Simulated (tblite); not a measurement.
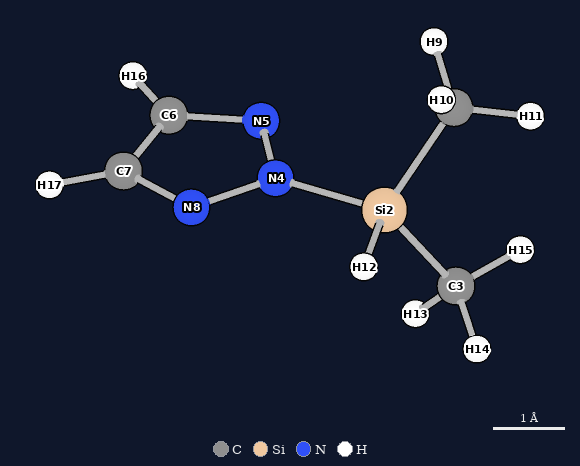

Starting structure of C4H9N3Si. Style: ball-and-stick. Shown from a free direction.

Method: tblite, GFN2-xTB geometry optimisation, gas phase.

```xyz
17

C    -1.6874   -1.5593    0.5328
Si   -0.9637    0.1501    0.3632
C    -1.8106    1.0981   -0.9910
N     0.8118    0.1526    0.1783
N     1.5371   -0.4737   -0.7456
C     2.8430   -0.2212   -0.5406
C     2.9345    0.5875    0.5764
N     1.6723    0.7790    0.9829
H    -1.0226   -2.3450    0.1077
H    -1.8508   -1.7572    1.6246
H    -2.6561   -1.6657   -0.0156
H    -1.2907    0.8577    1.6389
H    -1.1074    1.7127   -1.5826
H    -2.4986    1.8331   -0.5143
H    -2.4232    0.4237   -1.6023
H     3.6999   -0.5621   -1.0951
H     3.8054    1.0018    1.0723
```

> Predict the outcome.

H15 moves most after the best rigid fit: 1.08 Å. Largest moves by element: H 1.08 Å, N 0.26 Å, C 0.26 Å, Si 0.17 Å. Among the contacts that change: C1–H10 1.122 → 1.086 Å, Si2–H12 1.495 → 1.463 Å, C1–Si2 1.864 → 1.896 Å, N5–C6 1.346 → 1.319 Å. Among the angles between lasting bonds that change: C1–Si2–H12 105.8° → 114.8°, C1–Si2–N4 113.4° → 105.8°, N5–C6–H16 129.4° → 122.1°. Among other motions, torsion angles change about Si2–C3 by about 50°, C1–Si2 by about 35°. After 131 geometry steps the energy has fallen by 0.661 eV. Cost: 0.95 s on 1 thread of Arm Neoverse V1, with other jobs on the host.

Step by step:

```
step  E − E(0), eV
   0        0.0000
   1       -0.3152
   2       -0.3799
   3       -0.4143
   4       -0.4536
   5       -0.4741
   6       -0.4941
   7       -0.5157
   8       -0.5345
   9       -0.5454
  10       -0.5523
  16       -0.5768
  23       -0.5898
  29       -0.6000
  35       -0.6134
  42       -0.6166
  48       -0.6188
  55       -0.6341
  61       -0.6456
  67       -0.6501
  74       -0.6534
  80       -0.6543
  86       -0.6556
  93       -0.6567
  99       -0.6583
 106       -0.6594
 112       -0.6603
 118       -0.6607
 125       -0.6611
 131       -0.6612
```

The structure at the end:

```xyz
17

C    -1.5945   -1.5467    0.5719
Si   -1.0130    0.2559    0.4826
C    -1.7045    1.1455   -1.0449
N     0.7497    0.1853    0.2897
N     1.3339   -0.5792   -0.6156
C     2.6266   -0.3517   -0.4850
C     2.7944    0.5876    0.5428
N     1.5987    0.9010    1.0037
H    -1.2376   -2.1061   -0.2891
H    -1.2153   -2.0400    1.4626
H    -2.6774   -1.6161    0.5914
H    -1.1748    1.0140    1.7233
H    -1.3276    2.1619   -1.1150
H    -2.7883    1.1972   -1.0161
H    -1.4215    0.6248   -1.9565
H     3.3555   -0.8416   -1.0971
H     3.6885    1.0203    0.9415
```

After the run, drawn alike:

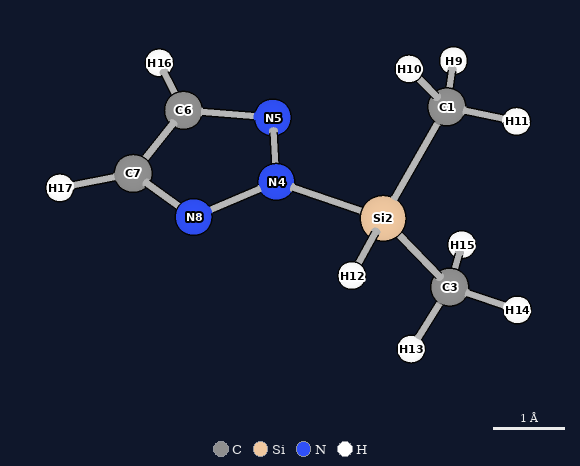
